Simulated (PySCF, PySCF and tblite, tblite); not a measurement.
# C5H9NOS: a path driven as rotation about a bond, and NMR exchange

How fast is rotation about a bond in C5H9NOS (`C=C(SC)C(=O)NC`), and when do the exchanging lines merge?

Programs: PySCF 2.14.0 with density-fitted response routines of our own, and tblite 0.8.0. All values are computed, except where a source is named. Atoms count from 0 throughout.

## Step 1: The molecule as given

17 atoms, charge 0, multiplicity 1; geometry from: force field or distance geometry start.

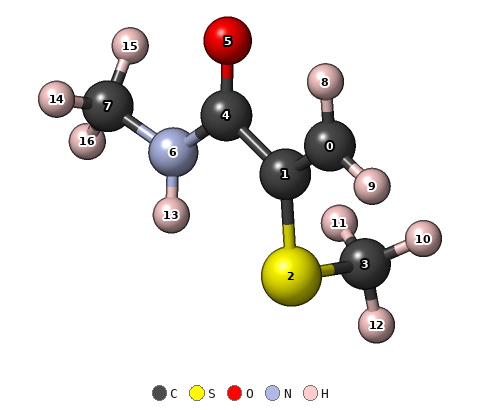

The starting geometry (carbon dark grey, sulfur yellow, oxygen red, nitrogen light blue, hydrogen pink), atoms numbered.

## Step 2: GFN2-xTB relaxation, start minimum

What the job is given:

```
{"job": {"xc": "GFN2-xTB", "basis": "xTB", "kind": "relax"}, "charge": 0, "multiplicity": 1}
C     -0.355600    -2.438400    -0.323300
C     -0.430900    -1.148100     0.050600
S     -1.939000    -0.327700     0.164000
C     -1.929700     0.517500    -1.454800
C      0.848100    -0.430100     0.422100
O      1.949800    -0.916300     0.196200
N      0.671000     0.803000     1.003000
C      1.783100     1.560000     1.535300
H      0.592200    -2.960200    -0.381500
H     -1.256400    -3.003300    -0.576300
H     -1.881600    -0.222900    -2.259700
H     -1.080100     1.187600    -1.517700
H     -2.852700     1.093100    -1.549500
H     -0.270500     1.052000     1.270800
H      2.046300     1.152500     2.508400
H      2.632600     1.493800     0.869200
H      1.466500     2.599600     1.646200
```

Started as:

```bash
OMP_NUM_THREADS=1 python ens_run.py task.json out
```

This one command runs the whole study; its stages follow in the order run.

What it wrote:

```text
step      E/eV     max force
  0    -693.71758    2.378
  1    -693.80508    0.843
  2    -693.81815    0.421
  3    -693.82199    0.172
  4    -693.82479    0.196
  5    -693.82708    0.188
  6    -693.82789    0.092
  7    -693.82871    0.096
  8    -693.83028    0.133
  9    -693.83115    0.113
 10    -693.83183    0.062
 11    -693.83235    0.067
 12    -693.83290    0.075
 13    -693.83336    0.061
 14    -693.83376    0.045
 15    -693.83418    0.064
 16    -693.83475    0.090
 17    -693.83554    0.098
 18    -693.83659    0.095
 19    -693.83784    0.086
 20    -693.83921    0.089
 21    -693.84068    0.114
 22    -693.84237    0.149
 23    -693.84432    0.141
 24    -693.84636    0.110
 25    -693.84831    0.120
 26    -693.85037    0.155
 27    -693.85279    0.205
 28    -693.85549    0.190
 29    -693.85768    0.107
 30    -693.85536    0.428
 31    -693.85928    0.056
 32    -693.85954    0.040
 33    -693.85999    0.040
 34    -693.86014    0.038
 35    -693.86037    0.034
 36    -693.86055    0.035
 37    -693.86086    0.044
 38    -693.86123    0.056
 39    -693.86166    0.059
 40    -693.86212    0.048
 41    -693.86265    0.070
 42    -693.86320    0.067
 43    -693.86368    0.054
 44    -693.86412    0.059
 45    -693.86461    0.078
 46    -693.86532    0.105
 47    -693.86609    0.084
 48    -693.86669    0.063
 49    -693.86709    0.057
 50    -693.86749    0.076
 51    -693.86802    0.094
 52    -693.86859    0.071
 53    -693.86904    0.088
 54    -693.86939    0.085
 55    -693.86970    0.064
 56    -693.87004    0.064
 57    -693.87037    0.050
 58    -693.87062    0.054
 59    -693.87090    0.048
 60    -693.87121    0.058
 61    -693.87150    0.049
 62    -693.87178    0.046
 63    -693.87213    0.062
 64    -693.87266    0.081
 65    -693.87332    0.071
 66    -693.87389    0.049
 67    -693.87430    0.042
 68    -693.87462    0.046
 69    -693.87494    0.075
 70    -693.87524    0.042
 71    -693.87540    0.023
 72    -693.87546    0.023
 73    -693.87551    0.023
 74    -693.87558    0.018
 75    -693.87566    0.017
 76    -693.87572    0.019
 77    -693.87579    0.028
 78    -693.87590    0.033
 79    -693.87607    0.028
 80    -693.87626    0.030
 81    -693.87645    0.035
 82    -693.87662    0.037
 83    -693.87676    0.033
 84    -693.87691    0.027
 85    -693.87707    0.029
 86    -693.87723    0.029
 87    -693.87739    0.029
 88    -693.87751    0.026
 89    -693.87762    0.022
 90    -693.87774    0.023
 91    -693.87791    0.025
 92    -693.87809    0.025
 93    -693.87823    0.018
 94    -693.87830    0.016
 95    -693.87834    0.011
 96    -693.87836    0.011
 97    -693.87839    0.012
 98    -693.87840    0.009
 99    -693.87842    0.009
100    -693.87843    0.008
101    -693.87845    0.009
102    -693.87846    0.008
103    -693.87847    0.007
104    -693.87847    0.005
105    -693.87848    0.005
106    -693.87848    0.006
107    -693.87849    0.007
108    -693.87849    0.009
109    -693.87850    0.010
110    -693.87852    0.012
111    -693.87854    0.012
112    -693.87857    0.014
113    -693.87861    0.015
114    -693.87864    0.015
115    -693.87868    0.017
116    -693.87873    0.019
117    -693.87878    0.020
118    -693.87881    0.018
119    -693.87883    0.014
120    -693.87886    0.012
121    -693.87888    0.012
122    -693.87891    0.011
123    -693.87893    0.012
124    -693.87895    0.012
125    -693.87897    0.013
126    -693.87899    0.012
127    -693.87901    0.011
128    -693.87902    0.010
129    -693.87904    0.009
130    -693.87905    0.009
131    -693.87907    0.010
132    -693.87908    0.008
133    -693.87909    0.006
134    -693.87909    0.005
135    -693.87910    0.004
136    -693.87911    0.006
137    -693.87911    0.006
138    -693.87912    0.005
139    -693.87912    0.005
140    -693.87912    0.005
141    -693.87913    0.005
142    -693.87913    0.004
143    -693.87914    0.003
144    -693.87914    0.003
```

Gain 0.162 eV; displacement 0.34 Å root mean square.

## Step 3: Relaxed scan, rotation

What the job is given:

```
{"job": {"xc": "GFN2-xTB", "basis": "xTB", "coordinate": [["t", [1, 4, 6, 7], 0.25], ["t", [1, 4, 6, 13], 0.25], ["t", [5, 4, 6, 7], 0.25], ["t", [5, 4, 6, 13], 0.25]], "kind": "drive"}, "charge": 0, "multiplicity": 1}
C     -0.309703    -2.590491    -0.192095
C     -0.414878    -1.280806    -0.014886
S     -2.009030    -0.483514     0.019168
C     -1.757807     0.718916    -1.326939
C      0.795506    -0.433196     0.226387
O      1.880324    -0.716332    -0.239443
N      0.565739     0.644436     1.006348
C      1.614663     1.538083     1.424008
H      0.659942    -3.059688    -0.176732
H     -1.171587    -3.216633    -0.344074
H     -1.653496     0.180495    -2.264140
H     -0.874135     1.318355    -1.131544
H     -2.643411     1.345222    -1.351405
H     -0.356988     0.766259     1.399883
H      1.767308     1.484272     2.503922
H      2.527275     1.230010     0.915466
H      1.373278     2.566642     1.148906
```

What it wrote:

```text
point  coordinate     E/eV
  0     14.100     -693.82905
  1     28.500     -693.69104
  2     43.200     -693.49485
  3     58.400     -693.29552
  4     73.900     -693.12513
  5     89.800     -693.04159
  6    105.500     -693.05483
  7    121.300     -693.16751
  8    136.900     -693.36648
  9    151.600     -693.62605
 10    165.900     -693.77903
 11    180.100     -693.82652
```

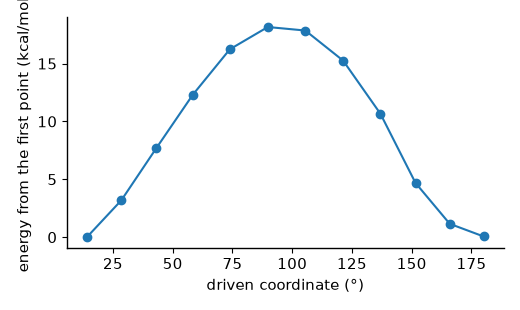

Energy along the scan.

## Step 4: Nudged elastic band, leg 1

The job, as its differences from that of step 3:

```diff
@@ -1,2 +1,2 @@
-{"job": {"xc": "GFN2-xTB", "basis": "xTB", "coordinate": [["t", [1, 4, 6, 7], 0.25], ["t", [1, 4, 6, 13], 0.25], ["t", [5, 4, 6, 7], 0.25], ["t", [5, 4, 6, 13], 0.25]], "kind": "drive"}, "charge": 0, "multiplicity": 1}
+{"job": {"xc": "GFN2-xTB", "basis": "xTB", "kind": "neb"}, "charge": 0, "multiplicity": 1}
 C     -0.309703    -2.590491    -0.192095
```

What it wrote:

```text
image   E - E0 / eV
  0       0.0000
  1       0.2128
  2       0.8413
  3       0.6140
  4       0.2968
  5       0.1152
  6       0.0444
```

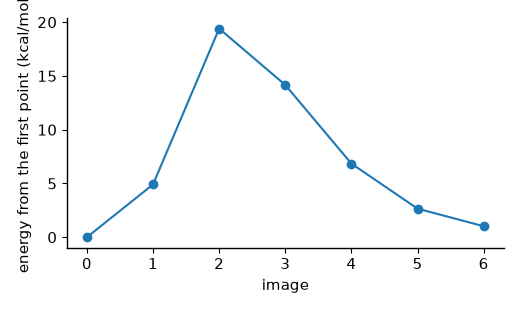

Energy along the band.

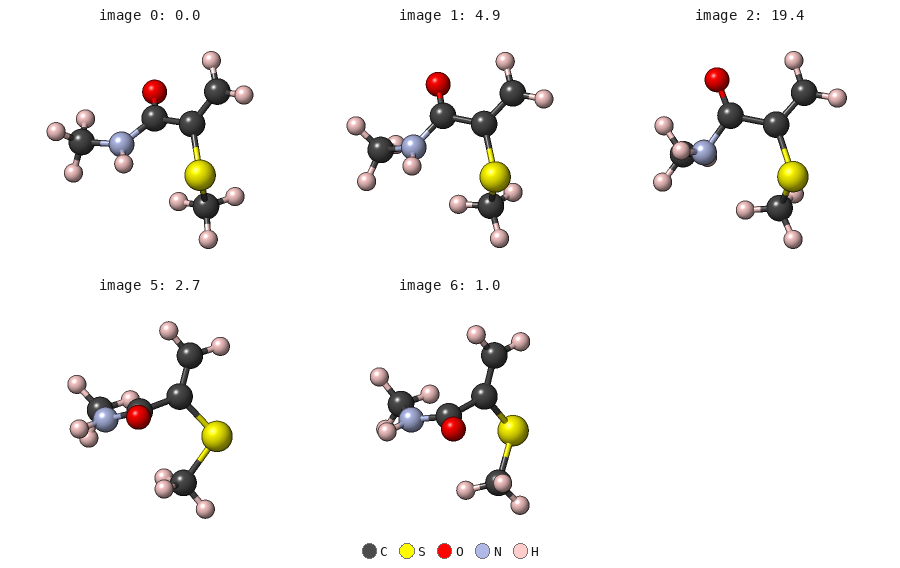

Images along the band, with energies in kcal/mol.

## Step 5: Saddle search, leg 1

What the job is given:

```
{"job": {"xc": "GFN2-xTB", "basis": "xTB", "kind": "saddle"}, "charge": 0, "multiplicity": 1}
C     -0.195533    -2.605121    -0.503663
C     -0.431975    -1.370475    -0.056988
S     -1.995054    -0.599216    -0.401271
C     -1.512591     0.923221    -1.274054
C      0.549542    -0.710809     0.837245
O      1.511432    -1.292917     1.272190
N      0.260663     0.657873     1.147536
C      1.342801     1.544624     0.720716
H      0.711499    -3.117694    -0.226996
H     -0.896191    -3.120220    -1.136767
H     -0.883405     0.664573    -2.120227
H     -1.006133     1.590572    -0.588134
H     -2.440174     1.365925    -1.622280
H      0.164232     0.732384     2.159088
H      2.315713     1.280541     1.149468
H      1.419616     1.494891    -0.366103
H      1.085556     2.561851     1.010240
```

What it wrote:

```text
step      E/eV     max force
  0    -693.03785   0.0516
  1    -693.03639   0.1030
  2    -693.03717   0.0319
  3    -693.03643   0.0450
  4    -693.03639   0.0732
  5    -693.03663   0.0432
  6    -693.03693   0.0524
  7    -693.03701   0.0102
  8    -693.03694   0.0102
  9    -693.03704   0.0020
lowest wavenumbers (cm-1): -132.8 55.5 74.2 138.6 176.1 203.9
```

Point group C1; 1 imaginary mode, 133i cm⁻¹, carried by C7, O5, N6, H13. Steps downhill from it reached both ends.

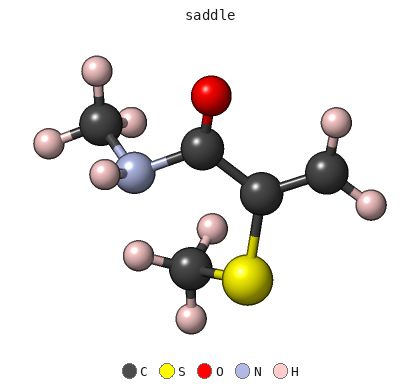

The saddle point.

## Step 6: Saddle search, other pyramid

What the job is given:

```
{"job": {"xc": "GFN2-xTB", "basis": "xTB", "kind": "saddle"}, "charge": 0, "multiplicity": 1}
C     -0.176787    -2.632794    -0.488797
C     -0.414748    -1.379309    -0.092872
S     -1.969009    -0.631362    -0.505443
C     -1.511955     0.976550    -1.224097
C      0.534838    -0.719555     0.834938
O      1.461799    -1.314653     1.324867
N      0.254547     0.652382     1.138525
C     -1.023593     0.786389     1.838487
H      0.712732    -3.145406    -0.161336
H     -0.863795    -3.163622    -1.123553
H     -0.742887     0.825130    -1.974381
H     -1.178698     1.647308    -0.441688
H     -2.416924     1.351433    -1.691727
H      0.176926     1.149481     0.251858
H     -1.862419     0.359200     1.277207
H     -0.953213     0.274649     2.798192
H     -1.211213     1.843978     2.014130
```

What it wrote:

```text
step      E/eV     max force
  0    -692.29974   1.6726
  1    -692.50357   1.1034
  2    -692.64457   0.6420
  3    -692.72101   0.6329
  4    -692.76541   0.4903
  5    -692.80597   0.6188
  6    -692.81433   0.3801
  7    -692.81602   0.2936
  8    -692.82340   0.2875
  9    -692.83152   0.2910
 10    -692.84409   0.2383
 11    -692.85917   0.1627
 12    -692.87067   0.1761
 13    -692.88390   0.1946
 14    -692.89035   0.3443
 15    -692.88835   0.1539
 16    -692.89314   0.0684
 17    -692.90206   0.1260
 18    -692.89669   0.0330
 19    -692.90221   0.0466
 20    -692.90755   0.0572
 21    -692.91159   0.0339
 22    -692.91721   0.0624
 23    -692.92257   0.0742
 24    -692.92716   0.0827
 25    -692.93267   0.0823
 26    -692.93791   0.0533
 27    -692.94463   0.1102
 28    -692.94072   0.0274
 29    -692.94461   0.0398
 30    -692.94826   0.0470
 31    -692.95177   0.0325
 32    -692.95617   0.0698
 33    -692.95348   0.0211
 34    -692.95579   0.0289
 35    -692.95782   0.0405
 36    -692.95974   0.0212
 37    -692.96232   0.0556
 38    -692.96063   0.0144
 39    -692.96181   0.0225
 40    -692.96315   0.0195
 41    -692.96430   0.0277
 42    -692.96588   0.0295
 43    -692.96712   0.0427
 44    -692.96831   0.0337
 45    -692.96924   0.0814
 46    -692.96887   0.0108
 47    -692.96940   0.0227
 48    -692.96968   0.0257
 49    -692.96973   0.0066
 50    -692.96974   0.0112
 51    -692.96975   0.0030
lowest wavenumbers (cm-1): -205.2 29.0 76.7 103.0 136.3 154.9
```

Point group C1; 1 imaginary mode, 205i cm⁻¹, carried by H13, C7, O5, N6. It was not shown to link both ends.

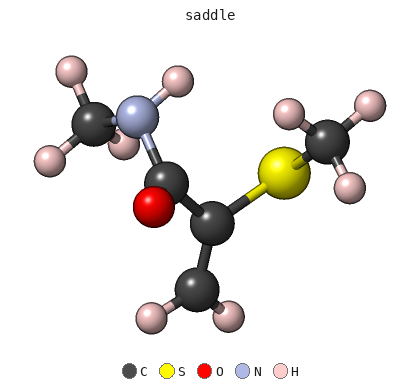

The saddle point.

## Step 7: Shieldings, start: PBE0/pcSseg-1

What the job is given:

```
{"job": {"kind": "nmr", "xc": "PBE0", "basis": "pcSseg-1", "pop": false}, "charge": 0, "multiplicity": 1}
C     -0.309703    -2.590491    -0.192095
C     -0.414878    -1.280806    -0.014886
S     -2.009030    -0.483514     0.019168
C     -1.757807     0.718916    -1.326939
C      0.795506    -0.433196     0.226387
O      1.880324    -0.716332    -0.239443
N      0.565739     0.644436     1.006348
C      1.614663     1.538083     1.424008
H      0.659942    -3.059688    -0.176732
H     -1.171587    -3.216633    -0.344074
H     -1.653496     0.180495    -2.264140
H     -0.874135     1.318355    -1.131544
H     -2.643411     1.345222    -1.351405
H     -0.356988     0.766259     1.399883
H      1.767308     1.484272     2.503922
H      2.527275     1.230010     0.915466
H      1.373278     2.566642     1.148906
```

What it wrote:

```text
coarse grid: 14784 points
cycle   1  E = -723.3336077925  dE =  1.172e+00  |g| = 8.479e-01  |ddm| = 3.804e+00
cycle   2  E = -722.7691774501  dE =  5.644e-01  |g| = 1.875e+00  |ddm| = 2.748e+00
cycle   3  E = -723.4716691732  dE = -7.025e-01  |g| = 1.811e-01  |ddm| = 2.184e+00
cycle   4  E = -723.4779764989  dE = -6.307e-03  |g| = 8.614e-02  |ddm| = 2.223e-01
cycle   5  E = -723.4794354567  dE = -1.459e-03  |g| = 2.269e-02  |ddm| = 7.527e-02
cycle   6  E = -723.4795456850  dE = -1.102e-04  |g| = 5.949e-03  |ddm| = 2.491e-02
cycle   7  E = -723.4795527074  dE = -7.022e-06  |g| = 2.142e-03  |ddm| = 8.273e-03
final grid: 138336 points
cycle   8  E = -723.5381387774  dE = -1.495e-05  |g| = 1.507e-02  |ddm| = 3.321e-02
cycle   9  E = -723.5380331392  dE =  1.056e-04  |g| = 2.766e-02  |ddm| = 3.675e-02
cycle  10  E = -723.5381840276  dE = -1.509e-04  |g| = 3.833e-03  |ddm| = 2.508e-02
cycle  11  E = -723.5381871837  dE = -3.156e-06  |g| = 2.463e-04  |ddm| = 3.608e-03
cycle  12  E = -723.5381871966  dE = -1.299e-08  |g| = 1.287e-04  |ddm| = 4.503e-04
cycle  13  E = -723.5381872005  dE = -3.839e-09  |g| = 3.920e-05  |ddm| = 1.385e-04
cycle  14  E = -723.5381872008  dE = -3.474e-10  |g| = 1.215e-05  |ddm| = 5.023e-05
converged SCF energy = -723.5381872008

GIAO shielding tensors (ppm)
atom      isotropic    diamagn.    paramagn.     s11        s22        s33       span
  0 C       51.149     250.261    -199.112    -61.745     57.401    157.792    219.537
  1 C       37.592     264.279    -226.688    -70.536     54.341    128.970    199.506
  2 S      500.839    1057.491    -556.652    353.288    425.435    723.794    370.506
  3 C      163.555     251.204     -87.649    146.021    156.899    187.744     41.723
  4 C       21.754     246.604    -224.850    -68.178     39.115     94.325    162.503
  5 O      -52.133     402.091    -454.225   -355.406   -172.005    371.011    726.417
  6 N      148.521     329.871    -181.350     49.687    179.703    216.172    166.486
  7 C      160.297     242.634     -82.337    132.092    161.510    187.289     55.197
  8 H       24.989      30.603      -5.614     21.638     23.458     29.871      8.233
  9 H       25.413      30.049      -4.636     21.924     23.988     30.326      8.401
 10 H       29.459      30.021      -0.562     24.522     27.028     36.826     12.305
 11 H       29.388      31.916      -2.527     23.732     30.352     34.081     10.349
 12 H       29.888      29.493       0.395     25.361     26.370     37.932     12.572
 13 H       25.127      35.131     -10.004     16.273     26.614     32.495     16.223
 14 H       29.193      26.954       2.239     23.602     27.113     36.865     13.263
 15 H       27.348      28.560      -1.211     22.933     27.403     31.709      8.777
 16 H       29.142      28.074       1.068     23.380     27.879     36.167     12.787
```

It took 88 s on 1 thread of Intel Xeon at 2.50GHz, shared host; peak memory 0.85 GiB.

Key values: HOMO -6.79 eV, LUMO -1.02 eV; dipole 2.65 D.

## Step 8: Shieldings, saddle of leg 1: PBE0/pcSseg-1

What the job is given:

```
{"job": {"kind": "nmr", "xc": "PBE0", "basis": "pcSseg-1", "pop": false}, "charge": 0, "multiplicity": 1}
C     -0.176787    -2.632794    -0.488797
C     -0.414748    -1.379309    -0.092872
S     -1.969009    -0.631362    -0.505443
C     -1.511955     0.976550    -1.224097
C      0.534838    -0.719555     0.834938
O      1.461799    -1.314653     1.324867
N      0.254547     0.652382     1.138525
C      1.326633     1.526942     0.661742
H      0.712732    -3.145406    -0.161336
H     -0.863795    -3.163622    -1.123553
H     -0.742887     0.825130    -1.974381
H     -1.178698     1.647308    -0.441688
H     -2.416924     1.351433    -1.691727
H      0.213505     0.736104     2.153717
H      2.307824     1.257305     1.068826
H      1.373793     1.463363    -0.425272
H      1.089134     2.550183     0.946552
```

What it wrote:

```text
coarse grid: 14784 points
cycle   1  E = -723.3069755015  dE =  1.094e+00  |g| = 8.206e-01  |ddm| = 3.797e+00
cycle   2  E = -722.8933152331  dE =  4.137e-01  |g| = 1.683e+00  |ddm| = 2.241e+00
cycle   3  E = -723.4350672667  dE = -5.418e-01  |g| = 1.848e-01  |ddm| = 1.739e+00
cycle   4  E = -723.4421157309  dE = -7.048e-03  |g| = 7.111e-02  |ddm| = 2.514e-01
cycle   5  E = -723.4431206846  dE = -1.005e-03  |g| = 1.722e-02  |ddm| = 7.139e-02
cycle   6  E = -723.4431809605  dE = -6.028e-05  |g| = 4.813e-03  |ddm| = 1.890e-02
cycle   7  E = -723.4431851717  dE = -4.211e-06  |g| = 2.063e-03  |ddm| = 5.374e-03
final grid: 138336 points
cycle   8  E = -723.5020055453  dE = -1.044e-05  |g| = 1.524e-02  |ddm| = 3.253e-02
cycle   9  E = -723.5018946999  dE =  1.108e-04  |g| = 2.821e-02  |ddm| = 3.509e-02
cycle  10  E = -723.5020525792  dE = -1.579e-04  |g| = 3.428e-03  |ddm| = 2.433e-02
cycle  11  E = -723.5020549513  dE = -2.372e-06  |g| = 3.829e-04  |ddm| = 2.831e-03
cycle  12  E = -723.5020549813  dE = -3.007e-08  |g| = 2.114e-04  |ddm| = 5.722e-04
cycle  13  E = -723.5020549921  dE = -1.074e-08  |g| = 4.942e-05  |ddm| = 2.454e-04
cycle  14  E = -723.5020549927  dE = -6.023e-10  |g| = 1.023e-05  |ddm| = 7.097e-05
converged SCF energy = -723.5020549927

GIAO shielding tensors (ppm)
atom      isotropic    diamagn.    paramagn.     s11        s22        s33       span
  0 C       41.996     250.750    -208.754    -76.538     45.198    157.328    233.866
  1 C       35.571     260.791    -225.220    -70.304     53.507    123.509    193.813
  2 S      485.974    1055.335    -569.361    338.723    410.256    708.942    370.219
  3 C      162.194     250.785     -88.591    144.958    154.573    187.052     42.094
  4 C       -5.323     246.481    -251.804   -101.618     10.612     75.038    176.656
  5 O     -253.618     401.339    -654.957   -675.165   -407.022    321.334    996.500
  6 N      185.199     322.956    -137.757    142.513    165.414    247.670    105.157
  7 C      150.987     245.520     -94.533    122.925    147.108    182.928     60.003
  8 H       24.466      30.739      -6.273     20.707     23.442     29.248      8.541
  9 H       25.001      29.969      -4.968     21.179     23.911     29.912      8.733
 10 H       29.565      30.833      -1.268     26.045     26.974     35.678      9.634
 11 H       27.741      31.092      -3.352     22.397     27.687     33.139     10.742
 12 H       29.737      28.762       0.974     24.715     26.913     37.582     12.867
 13 H       30.209      32.412      -2.203     23.770     28.297     38.561     14.791
 14 H       28.741      28.915      -0.174     23.733     27.125     35.365     11.632
 15 H       29.490      30.845      -1.354     24.707     29.691     34.073      9.366
 16 H       29.080      28.822       0.259     25.017     26.974     35.251     10.234
```

It took 81 s on 1 thread of Intel Xeon at 2.50GHz, shared host; peak memory 0.87 GiB.

In short: HOMO -6.37 eV, LUMO -1.95 eV; dipole 2.00 D.

(Part 1 of 2 ends here.)
